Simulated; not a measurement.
# La7CaGa8O24 (charge −1): single-point calculation

La7CaGa8O24 (defect cell, 40 atoms in the cell, total charge −1), computed with DFT, r2SCAN, PAW, plane waves.

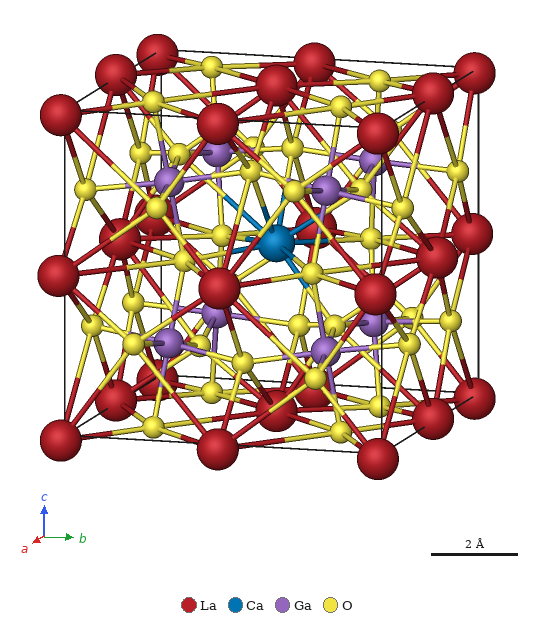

Fig. 1: The structure (ball-and-stick view of the cell of the calculation, seen slightly off an axis).

## The input
```yaml
crystal:
  lattice:
    - [7.729308, 0.000000, 0.000000]
    - [0.000000, 7.729308, 0.000000]
    - [0.000000, 0.000000, 7.729308]
  atoms:
    - { symbol: La, position: [0.000949, 0.988063, 0.983311] }
    - { symbol: La, position: [0.999815, 0.979968, 0.488847] }
    - { symbol: La, position: [0.001039, 0.483098, 0.984604] }
    - { symbol: La, position: [0.000789, 0.488174, 0.479190] }
    - { symbol: La, position: [0.499424, 0.009151, 0.015039] }
    - { symbol: La, position: [0.499149, 0.021654, 0.511020] }
    - { symbol: La, position: [0.499265, 0.515538, 0.011046] }
    - { symbol: Ca, position: [0.499783, 0.514709, 0.526465] }
    - { symbol: Ga, position: [0.252005, 0.251221, 0.250885] }
    - { symbol: Ga, position: [0.251875, 0.252866, 0.746063] }
    - { symbol: Ga, position: [0.253614, 0.746617, 0.252142] }
    - { symbol: Ga, position: [0.252694, 0.748567, 0.746963] }
    - { symbol: Ga, position: [0.748037, 0.251221, 0.251035] }
    - { symbol: Ga, position: [0.748354, 0.252862, 0.746285] }
    - { symbol: Ga, position: [0.746256, 0.746411, 0.252364] }
    - { symbol: Ga, position: [0.747571, 0.748395, 0.747462] }
    - { symbol: O, position: [0.208987, 0.222561, 0.997226] }
    - { symbol: O, position: [0.295164, 0.281981, 0.498960] }
    - { symbol: O, position: [0.288997, 0.776269, 0.001044] }
    - { symbol: O, position: [0.206671, 0.724369, 0.498334] }
    - { symbol: O, position: [0.791068, 0.215928, 0.998405] }
    - { symbol: O, position: [0.705867, 0.287994, 0.498468] }
    - { symbol: O, position: [0.711341, 0.782629, 0.000419] }
    - { symbol: O, position: [0.793514, 0.717970, 0.499743] }
    - { symbol: O, position: [0.999772, 0.217312, 0.292473] }
    - { symbol: O, position: [0.999853, 0.290239, 0.715058] }
    - { symbol: O, position: [0.999501, 0.790695, 0.219209] }
    - { symbol: O, position: [0.999942, 0.723796, 0.790900] }
    - { symbol: O, position: [0.500221, 0.273228, 0.197781] }
    - { symbol: O, position: [0.500362, 0.208476, 0.783008] }
    - { symbol: O, position: [0.500062, 0.698719, 0.282964] }
    - { symbol: O, position: [0.500375, 0.782101, 0.706920] }
    - { symbol: O, position: [0.289366, 0.000058, 0.276304] }
    - { symbol: O, position: [0.212994, 0.999782, 0.721793] }
    - { symbol: O, position: [0.206652, 0.497713, 0.218933] }
    - { symbol: O, position: [0.286660, 0.501572, 0.779553] }
    - { symbol: O, position: [0.710714, 0.999011, 0.283257] }
    - { symbol: O, position: [0.786337, 0.000622, 0.715737] }
    - { symbol: O, position: [0.792178, 0.498453, 0.213003] }
    - { symbol: O, position: [0.714606, 0.500652, 0.787463] }
  symmetry: { detect: false }
kpoints:
  mp_grid: { grid: [1, 1, 1], shift: [0.25, 0.25, 0.25] }
hamiltonian:
  xc: r2scan
total_charge: -1
scf:
  occupations: { method: fermi_dirac, width: 0.01 }
output:
  forces: true
  eigenvalues: true
  populations: true
  charged_corrections: { epsilon: 27 }
  eigenstates: { kpoints: [[0.25, 0.25, 0.25]], e_range: [-6.0, 6.0], localisation: true }
```

Launch command:
```bash
dft run in.yaml --threads 8 --pin off --max-ram 118750MiB --runs-dir r --events-out ev --progress --plain --backend cuda --devices 0,
```

## Log
```
La: projections on atomic orbitals take those of the free atom [Kr 4d10] 4f0 5s2 5p6 5d1 6s2, of charge +0.00 (hamiltonian.pseudopotentials.projection_atoms); the dataset's partial waves leave at most 1.9e-5 of an orbital's norm unspanned inside its sphere
Pseudopotentials: kind: paw
Functional definition: r2SCAN
  parameter k0 = 0.174
  parameter k1 = 0.065
  parameter a1 = 4.9479
  exchange = r2scan_x(k0 = k0, k1 = k1, a1 = a1)
  correlation = r2scan_c
Crystal: 40 atoms, lattice volume = 461.766 Å³
Basis set: ecut = 500 eV, 11753 PW (Γ), exchange–correlation on 240×240×240 points (64 copies of the dense FFT grid, shifted against one another)
Bands: 208, of which v1, the nominal top of the filled ones, is band 168 counted from 1 (167 counted from 0)
Symmetry: 1 space group operations
k-points: 1
Non-local potential: La, projectors of the file, l = 0: 3, l = 1: 2, l = 2: 2, l = 3: 3
Non-local potential: Ca, projectors of the file, l = 0: 3, l = 1: 2, l = 2: 2
Non-local potential: Ga, projectors of the file, l = 0: 2, l = 1: 2, l = 2: 3, l = 3: 1
Non-local potential: O, projectors of the file, l = 0: 2, l = 1: 2, l = 2: 1
PAW form: soft (Blöchl's): semilocal exchange-correlation on the pseudo side does not see the compensation charge
PAW frozen core: La, regenerated for the run's functional (the file was generated under x = pbe(κ = 0.804, μ = 0.2195149727645171), c = pbe(β = 0.06672455060314922))
PAW frozen core: Ca, regenerated for the run's functional (the file was generated under x = pbe(κ = 0.804, μ = 0.2195149727645171), c = pbe(β = 0.06672455060314922))
PAW frozen core: Ga, regenerated for the run's functional (the file was generated under x = pbe(κ = 0.804, μ = 0.2195149727645171), c = pbe(β = 0.06672455060314922))
PAW frozen core: O, regenerated for the run's functional (the file was generated under x = pbe(κ = 0.804, μ = 0.2195149727645171), c = pbe(β = 0.06672455060314922))
PAW one-centre angular grid: La, 974 points (default); XC on 160 Gauss nodes
PAW one-centre angular grid: Ca, 302 points (default); XC on 160 Gauss nodes
PAW one-centre angular grid: Ga, 590 points (default); XC on 160 Gauss nodes
PAW one-centre angular grid: O, 302 points (default); XC on 160 Gauss nodes
Initial density: superposition of atomic densities (neutral atoms scaled as one to the charged cell's electrons: chi_scale 0, normalization atom), corrected by the library's trained network
Initial wavefunctions: pseudopotential atomic-orbital guess
Functional: x = r2scan, c = r2scan; τ floored in thin density (d = 2e-4 eV/Å³)
SCF iter   1: F=—  HF=-89682.732249 eV  |F-HF|=—  |Δ(HF+E_count)|=         —  Δρ=9.91e-3  dr2=5.42e-1  dr2_τ=1.65e0  ethr=1.77e-3  ⟨swp⟩=6.0  Hψ=818  notcnv=0
preconditioner: auto → Resta (q_TF=auto, 2.587 Å⁻¹)  ε∞=4.9  [insulator: Δε(μ)=5.507 eV  Ē_g=16.036 eV  σ=0.010 eV  W_gap=1.00  n_scr=146 (ndim 8)  ℏωp=31.6 eV  f_vac=0.000  D(μ)=0.00/eV (n_scr^D=0)  ε∞_Penn≈4.9]
SCF iter   2: F=—  HF=-89683.972614 eV  |F-HF|=—  |Δ(HF+E_count)|=    1.24e0  Δρ=6.05e-3  dr2=1.56e-1  dr2_τ=7.36e-3  ethr=1.61e-4  ⟨swp⟩=4.0  Hψ=431  notcnv=0  defer=31
SCF iter   3: F=—  HF=-89683.956590 eV  |F-HF|=—  |Δ(HF+E_count)|=   1.60e-2  Δρ=2.03e-3  dr2=8.80e-3  dr2_τ=7.87e-4  ethr=4.64e-5  ⟨swp⟩=8.0  Hψ=387  notcnv=0  defer=31
SCF iter   4: F=—  HF=-89683.956207 eV  |F-HF|=—  |Δ(HF+E_count)|=   3.83e-4  Δρ=7.67e-4  dr2=3.17e-3  dr2_τ=3.64e-4  ethr=2.62e-6  ⟨swp⟩=4.0  Hψ=356  notcnv=0  defer=31
SCF iter   5: F=—  HF=-89683.954933 eV  |F-HF|=—  |Δ(HF+E_count)|=   1.27e-3  Δρ=2.86e-4  dr2=2.74e-4  dr2_τ=8.18e-6  ethr=9.43e-7  ⟨swp⟩=2.0  Hψ=307  notcnv=0  defer=31
SCF iter   6: F=—  HF=-89683.954718 eV  |F-HF|=—  |Δ(HF+E_count)|=   2.15e-4  Δρ=1.57e-4  dr2=1.16e-4  dr2_τ=7.53e-6  ethr=8.14e-8  ⟨swp⟩=2.0  Hψ=344  notcnv=0  defer=31
SCF iter   7: F=—  HF=-89683.954712 eV  |F-HF|=—  |Δ(HF+E_count)|=   6.09e-6  Δρ=3.14e-5  dr2=4.89e-6  dr2_τ=1.23e-7  ethr=3.45e-8  ⟨swp⟩=2.0  Hψ=249  notcnv=0  defer=31
SCF iter   8: F=—  HF=-89683.955197 eV  |F-HF|=—  |Δ(HF+E_count)|=   4.85e-4  Δρ=1.42e-5  dr2=8.42e-7  dr2_τ=9.26e-8  ethr=1.46e-9  ⟨swp⟩=2.0  Hψ=368  notcnv=0  defer=31
SCF iter   9: F=—  HF=-89683.955196 eV  |F-HF|=—  |Δ(HF+E_count)|=   1.36e-7  Δρ=5.84e-6  dr2=1.58e-7  dr2_τ=1.28e-8  ethr=2.50e-10  ⟨swp⟩=2.0  Hψ=323  notcnv=0  defer=31
SCF iter  10: F=-89683.955196 eV  HF=-89683.955196 eV  |F-HF|=1.25e-9  |Δ(HF+E_count)|=   3.44e-8  Δρ=7.63e-7  dr2=1.61e-9  dr2_τ=2.47e-10  ethr=2.98e-11  ⟨swp⟩=13.0  Hψ=1083  notcnv=0
SCF 1 converged in 10 iterations: F = -89683.955196 eV  dr2 = 1.61e-9
  greatest PAW one-centre occupation: 0.997 electrons in one spin orbital (limit 2), on the Ga atom at site 8 (counted from 0), in its partial waves of l = 2
```

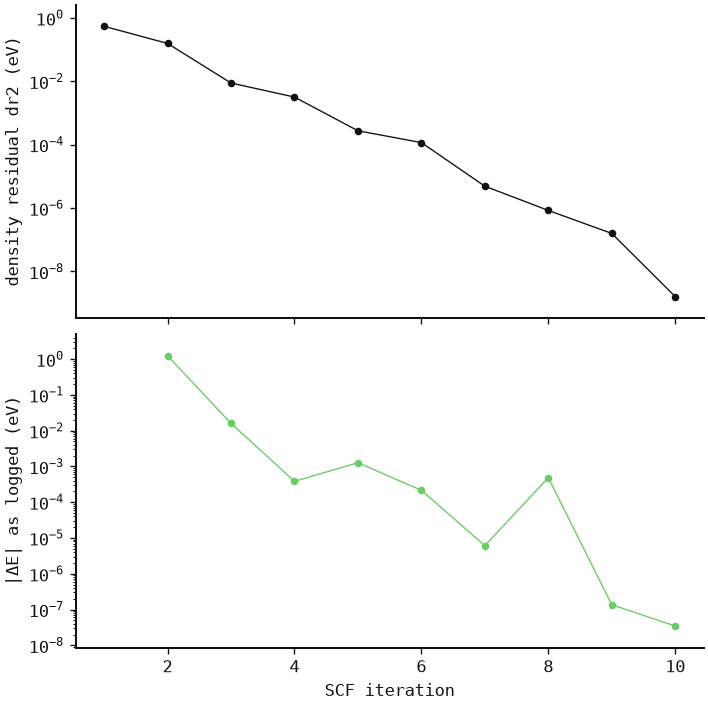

Fig. 2: Convergence of the self-consistent field: density residual dr2 and size of the energy change against the SCF iteration. The residual falls at every step.

```
NSCF: frozen V_eff on 1 k-points
SCF converged after 10 iterations
Free energy (F): -89683.955196 eV
Harris-Foulkes:  -89683.955196 eV  (|F-HF|=1.25e-9)
Internal energy: -89683.955196 eV  (E = F + TS)
E sigma→0 (E₀):  -89683.955196 eV
Fermi energy:    13.405723 eV
--- Per-component energies (eV) ---
  E_band       = 207.552975
  E_kinetic    = 6850.969608
  E_local      = -23890.025031  (includes V_loc(G=0)·N_el)
  E_nonlocal   = 5367.302020
  E_hartree    = 10474.579869
  E_xc         = -3349.837578
  E_vxc        = -4363.738493  (∫ρ·V_xc dr)
  E_paw        = -58900.672062  (= ΣΔE_a)
  E_vpaw       = -4959.876267  (= ΣTr[D̂ρ^β])
  E_aug_tail   = 0.024276  (compensation charges beyond the density's cutoff)
  E_vtau       = 253.737931  (kinetic-family band-sum trace: ∫τ·v_τ [+ j·A + Jᵃ·Aᵃ] dr)
  E_ewald      = -26230.564078
  E_core_change = -5.732219  (= ΣΔE_core)
  E_smearing   = -0.000000  (= −TS)
  E_closure    = 0.000000  (closes the sum)
  E_deformation_potential = -21.829313  (in the stress; not in F)
  Σ components = -89683.955196   (vs F -89683.955196, Δ=0.00e0)
--- Forces (eV/Å), atoms counted from 1 ---
  atom   1  La    -0.02361252     0.02447242     0.06583444
  atom   2  La    -0.01548170     0.07610170     0.02559868
  atom   3  La    -0.02895548     0.06904170     0.03638116
  atom   4  La    -0.02082200     0.03062703     0.08105786
  atom   5  La     0.02230789    -0.02890242    -0.07505879
  atom   6  La     0.02943757    -0.09181233    -0.02691663
  atom   7  La     0.02466880    -0.05729643    -0.02746014
  atom   8  Ca     0.01740797     0.01262294    -0.01605620
  atom   9  Ga     0.01481999     0.01417660    -0.00236045
  atom  10  Ga     0.01749279     0.01908288     0.00573488
  atom  11  Ga     0.00479751    -0.01919511     0.00727312
  atom  12  Ga     0.01456705    -0.01564172    -0.01877703
  atom  13  Ga    -0.01420870     0.02109309    -0.00376857
  atom  14  Ga    -0.01822955     0.01135293    -0.00044414
  atom  15  Ga    -0.00227426    -0.01997184     0.01025157
  atom  16  Ga    -0.01569530    -0.01540170    -0.01730057
  atom  17  O      0.12514382     0.05470824     0.03147983
  atom  18  O     -0.10125893    -0.01725296    -0.03503901
  atom  19  O     -0.12007907    -0.05542651    -0.02560941
  atom  20  O      0.18197235     0.02367063     0.03711037
  atom  21  O     -0.12173803     0.09014024     0.00166906
  atom  22  O      0.08329775    -0.05015030    -0.00383100
  atom  23  O      0.11372194    -0.08741722     0.00161802
  atom  24  O     -0.18175192     0.05712546    -0.00435784
  atom  25  O      0.01298171     0.04362878    -0.12938486
  atom  26  O      0.01019069    -0.13596986     0.04102097
  atom  27  O      0.01109384    -0.12718416     0.03940716
  atom  28  O      0.00359090     0.02532360    -0.13599596
  atom  29  O     -0.00809703    -0.00939490     0.18101029
  atom  30  O     -0.01249779     0.15382206    -0.05817977
  atom  31  O     -0.00445686     0.11365410     0.01671264
  atom  32  O     -0.00561732    -0.10369955     0.10486371
  atom  33  O     -0.12096990    -0.03011276    -0.04298779
  atom  34  O      0.12107637     0.03976770     0.04398832
  atom  35  O      0.14444211     0.01879873     0.06563643
  atom  36  O     -0.08549190    -0.02896417    -0.11423286
  atom  37  O      0.11373870     0.00034776    -0.08465078
  atom  38  O     -0.11121705     0.00983632     0.08281854
  atom  39  O     -0.13269794    -0.01480083     0.09983510
  atom  40  O      0.07843509    -0.00076453    -0.15685500
  max |Σ_I F_I| component: 3.56e-5 eV/Å
--- Charged-cell corrections in eV (Makov–Payne, q = -1.000 e, ε = 27.000) ---
  F (periodic)     = -89683.955196  (uncorrected; the corrections below are reported, never added to it)
  E_corr1          = +0.097886  (monopole, q²α_M/2εL)
  F Makov-Payne    = -89683.857310  (F + E_corr1; no measured alignment; for a localised charge, not one spread in a band: unchecked)
--- Band table (eV) ---
  k-point 0: bands = ["-28.7404", "-19.9957", "-19.9470", "-19.9415", "-19.9276", "-19.8896", "-19.8748", "-19.8397", "-9.1411", "-9.1349", "-9.1193", "-8.2687", "-8.1818", "-8.1114", "-8.0099", "-7.8509", "-7.7639", "-7.6947", "-7.5121", "-7.4021", "-7.3250", "-7.2516", "-7.1121", "-7.0554", "-7.0275", "-7.0032", "-6.9609", "-6.9436", "-6.9121", "-6.8458", "-6.8302", "-6.7791", "-6.6981", "-6.6319", "-6.5752", "-3.4343", "-3.3629", "-3.2944", "-3.2822", "-3.2234",
      "-3.2081", "-3.1913", "-3.1698", "-3.1057", "-3.0919", "-3.0262", "-2.9803", "-2.8680", "-2.8206", "-2.7414", "-2.7022", "-2.6673", "-2.6288", "-2.6115", "-2.5673", "-2.5569", "-2.2767", "-2.2679", "-2.2116", "-2.2055", "-2.1927", "-2.1276", "-2.1238", "-2.1161", "-2.1036", "-2.0934", "-2.0897", "-2.0840", "-2.0753", "-2.0735", "-2.0685", "-2.0639", "-2.0621", "-2.0576", "-2.0554", "-2.0519", "-2.0470", "-2.0433", "-2.0383", "-2.0322",
      "-2.0307", "-2.0239", "-2.0203", "-2.0117", "-2.0069", "-1.8738", "-1.8544", "-1.8301", "-1.8169", "-1.7825", "-1.7611", "-1.4474", "-1.4331", "-1.4097", "-1.3568", "-1.2895", "3.3964", "4.4861", "4.5246", "4.5755", "5.2147", "5.2398", "5.3399", "5.8169", "6.6844", "6.7159", "6.7611", "6.7892", "6.9516", "7.3373", "7.3653", "7.3827", "7.4986", "7.5164", "7.5394", "7.6438", "7.7016", "7.7248", "8.1497", "8.2296",
      "8.2609", "8.3269", "8.4366", "8.4894", "8.5611", "8.6104", "8.7255", "8.7685", "8.8390", "8.9115", "8.9460", "8.9963", "9.0098", "9.0355", "9.0823", "9.1088", "9.1680", "9.1950", "9.3140", "9.3637", "9.4265", "9.5266", "9.5648", "9.5838", "9.6259", "9.6759", "9.7194", "9.7489", "9.7919", "9.8449", "10.0128", "10.0437", "10.0645", "10.1083", "10.1185", "10.1423", "10.1605", "10.1812", "10.2138", "10.2407",
      "10.2990", "10.3116", "10.3514", "10.4083", "10.4418", "10.4893", "10.6229", "10.6660", "16.1454", "16.2272", "16.2782", "16.3040", "16.3214", "16.3356", "16.3571", "16.3764", "16.3892", "16.4140", "16.4243", "16.4390", "16.4465", "16.4574", "16.4670", "16.4799", "16.4935", "16.5038", "16.5108", "16.5225", "16.5256", "16.5364", "16.5460", "16.5512", "16.5589", "16.5661", "16.5780", "16.5885", "16.5956", "16.6070", "16.6117", "16.6222",
      "16.6360", "16.6443", "16.6696", "16.6792", "16.6874", "16.6976", "16.7079", "16.7177"]
--- Löwdin populations: 40 sites ---
  site symbol       q [e]
     0     La      9.9038
     1     La      9.9040
     2     La      9.9039
     3     La      9.9084
     4     La      9.9075
     5     La      9.9082
     6     La      9.9077
     7     Ca      8.1757
     8     Ga     12.0590
     9     Ga     12.0686
    10     Ga     12.0649
    11     Ga     12.0722
    12     Ga     12.0609
    13     Ga     12.0691
    14     Ga     12.0655
    15     Ga     12.0707
    16      O      6.6698
    17      O      6.7880
    18      O      6.6700
    19      O      6.7005
    20      O      6.6671
    21      O      6.7937
    22      O      6.6668
    23      O      6.7022
    24      O      6.6610
    25      O      6.6626
    26      O      6.6613
    27      O      6.6613
    28      O      6.6632
    29      O      6.6661
    30      O      6.8006
    31      O      6.7504
    32      O      6.6730
    33      O      6.6733
    34      O      6.6703
    35      O      6.7416
    36      O      6.6687
    37      O      6.6696
    38      O      6.6654
    39      O      6.7296
  spilling = 0.003792 (of n_electrons = 336.000000)
```

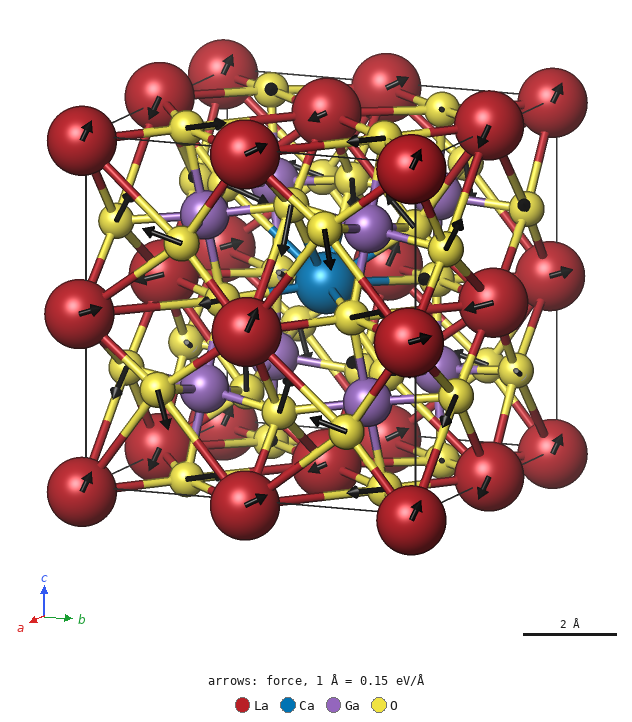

Fig. 3: Forces on the atoms as black arrows (ball-and-stick view of the cell of the calculation, seen slightly off an axis). The largest act on O20, O24 (0.19 eV/Å); O29 (0.18 eV/Å); O40 (0.18 eV/Å); O30, O39 (0.17 eV/Å), among others. Atoms are counted from 1 in the order of the input and aren't labelled in the picture. 

## Key numbers

- outcome: converged
- electrons treated: 336
- free energy: −89683.9552 eV
- Fermi energy: 13.406 eV
- largest force (length of the vector): 0.191 eV/Å
- hardware: 1 × NVIDIA GB300 Max-Q, 8 threads of Arm Neoverse-V2, 125 GiB of memory available, shared host
- wall time: 3.3 s (CPU time 8 s)
- peak memory: 2.6 GiB

The k-point mesh may be coarse for a cell of this size, so the results may not be converged.
